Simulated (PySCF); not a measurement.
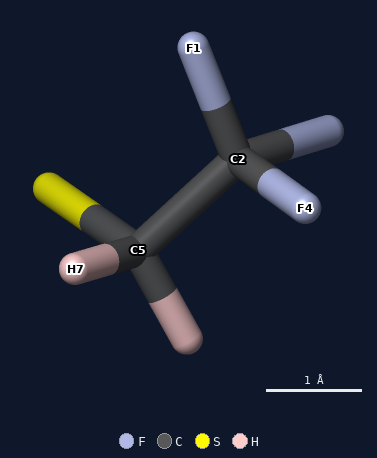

Fig. 1: The input geometry (stick view, seen at a tilt; atoms are numbered from 1 in the order of the input).

**Run report: C2H2F3S (charge −1), spin–spin coupling calculation**

C2H2F3S, charge −1, SMILES FC(F)(F)C[S-], computed with OLYP/6-31++G** indirect spin-spin coupling, non-relativistic, gas phase (PySCF 2.14.0).

The geometry comes from this level: GFN2-xTB. It belongs to a series of runs on one base structure; here: OLYP/6-31++G**; grid level 3; damp 0.1. Figures and captions count atoms from 1; the log counts them from 0 in places.

### Input file
```
{"job": {"kind": "j", "xc": "OLYP", "basis": "6-31++G**", "scf": {"damp": 0.1}, "grid": 3}, "charge": -1, "multiplicity": 1}
F      1.346204     0.099695     1.108854
C      0.709020     0.024548    -0.068580
F      1.138213     1.061721    -0.801949
F      1.286416    -1.073499    -0.684385
C     -0.782373    -0.121723     0.020797
S     -1.553394     1.301718     0.816489
H     -0.980656    -1.039366     0.587989
H     -1.154372    -0.243682    -1.003779
```

The first line tells a small driver script what to run in PySCF; the rest is the geometry in Å.

Launch command:
```bash
OMP_NUM_THREADS=1 python <driver script> task.json out
```

### The program's output
```
final grid: 109520 points
cycle   1  E = -774.9100784628  dE =  7.432e-01  |g| = 9.042e-01  |ddm| = 2.888e+00
cycle   2  E = -772.1007952410  dE =  2.809e+00  |g| = 2.117e+00  |ddm| = 9.158e+01
cycle   3  E = -774.9044149119  dE = -2.804e+00  |g| = 7.618e-01  |ddm| = 9.151e+01
cycle   4  E = -775.0688563428  dE = -1.644e-01  |g| = 2.645e-01  |ddm| = 9.942e-01
cycle   5  E = -775.0924913816  dE = -2.364e-02  |g| = 1.854e-01  |ddm| = 1.109e+00
cycle   6  E = -775.0982112927  dE = -5.720e-03  |g| = 3.664e-02  |ddm| = 3.070e-01
cycle   7  E = -775.0984602629  dE = -2.490e-04  |g| = 1.179e-02  |ddm| = 7.258e-02
cycle   8  E = -775.0984927949  dE = -3.253e-05  |g| = 3.205e-03  |ddm| = 2.160e-02
cycle   9  E = -775.0984954934  dE = -2.698e-06  |g| = 1.120e-03  |ddm| = 1.906e-02
cycle  10  E = -775.0984958041  dE = -3.107e-07  |g| = 3.078e-04  |ddm| = 2.294e-03
cycle  11  E = -775.0984958362  dE = -3.215e-08  |g| = 2.890e-05  |ddm| = 2.750e-03
cycle  12  E = -775.0984958365  dE = -2.524e-10  |g| = 1.019e-05  |ddm| = 4.195e-04
converged SCF energy = -775.0984958365

Indirect spin-spin couplings (Hz)
  i      j    bonds     total        FC       PSO       DSO        SD
  0 F    1 C    1   -260.483  -235.581   -31.205     1.529     4.774
  0 F    2 F    2     55.145    70.155   -48.083    -0.044    33.116
  0 F    3 F    2     82.050    94.461   -47.119     0.025    34.684
  0 F    4 C    2     26.326    28.778    -3.130     0.080     0.598
  0 F    5 S    3      0.693     2.839    -2.209     0.005     0.058
  0 F    6 H    3      2.048     1.994     0.112     0.246    -0.305
  0 F    7 H    3     18.651    19.907     0.650    -1.976     0.069
  1 C    2 F    1   -260.351  -235.404   -31.241     1.529     4.765
  1 C    3 F    1   -287.920  -276.000   -21.167     1.479     7.769
  1 C    4 C    1     72.423    72.971    -1.517     0.422     0.547
  1 C    5 S    2     -0.343     0.499    -0.762     0.020    -0.100
  1 C    6 H    2     -1.507    -1.836    -0.172     0.412     0.090
  1 C    7 H    2     -1.498    -1.828    -0.172     0.412     0.090
  2 F    3 F    2     82.179    94.786   -47.293     0.025    34.661
  2 F    4 C    2     26.379    28.822    -3.123     0.079     0.601
  2 F    5 S    3      0.725     2.881    -2.229     0.005     0.067
  2 F    6 H    3     18.548    19.803     0.652    -1.976     0.069
  2 F    7 H    3      2.008     1.947     0.122     0.236    -0.297
  3 F    4 C    2     13.837    17.573    -3.991     0.100     0.156
  3 F    5 S    3     -6.691    -5.299    -2.914    -0.092     1.614
  3 F    6 H    3      0.844     1.151    -0.200     0.331    -0.439
  3 F    7 H    3      0.890     1.202    -0.207     0.339    -0.443
  4 C    5 S    1    -13.935   -16.022     0.830     0.043     1.213
  4 C    6 H    1    148.117   146.218     0.540     1.171     0.188
  4 C    7 H    1    148.096   146.196     0.540     1.171     0.188
  5 S    6 H    2      1.573     1.253     0.415    -0.041    -0.054
  5 S    7 H    2      1.575     1.255     0.415    -0.041    -0.054
  6 H    7 H    2    -13.862   -14.236     1.608    -1.524     0.290
```

### Results in brief

| quantity | value |
| --- | --- |
| outcome | converged |
| total energy | −775.098496 hartree |
| HOMO | 0.93 eV |
| LUMO | 2.63 eV |
| hardware | 1 CPU thread, shared host |
| wall time | 50 s |
| peak memory | 0.72 GiB |

### Notes

Settings chosen away from the usual ones: OLYP/6-31++G**; grid level 3; damp 0.1. The highest filled orbital lies above zero: either the extra electron isn't bound at this level, or the self-interaction error of the functional lifts the level.
